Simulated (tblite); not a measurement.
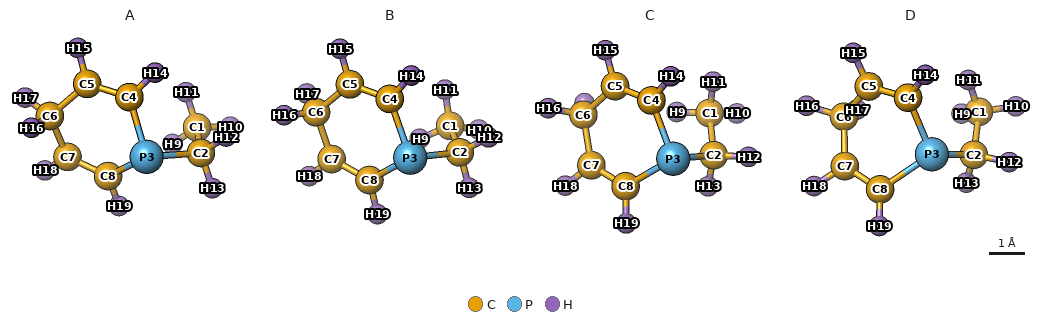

4 geometries from one relaxation of C7H11P, in shuffled order. Style: ball-and-stick. Shown at a tilt.

Level of theory: GFN2-xTB geometry optimisation, gas phase in tblite. 

> Order the frames from highest to lowest energy.

D, C, B, A. They are steps 0, 42, 85, 150, at +124.3 kJ/mol, +18.3 kJ/mol, +4.33 kJ/mol relative to the last. Over 150 geometry steps the energy falls by 124.3 kJ/mol. The largest move after the best rigid fit is that of H17, 1.82 Å. By element the largest moves are H 1.82 Å, C 0.89 Å, P 0.23 Å. Near-neighbour distances that change, for instance: P3–C8 1.866 → 1.813 Å, C2–P3 1.819 → 1.868 Å, C2–H12 1.137 → 1.094 Å, C6–H17 1.134 → 1.093 Å. Among the angles between lasting bonds that change: C2–P3–C4 115.1° → 99.5°, C2–P3–C8 112.9° → 99.4°, P3–C8–C7 115.1° → 122.8°. Groups turn about C6–C7 by about 65°, C5–C6 by about 65°, C2–P3 by about 50°. The run took 0.86 s on 1 thread of Arm Neoverse V2, on a shared host.
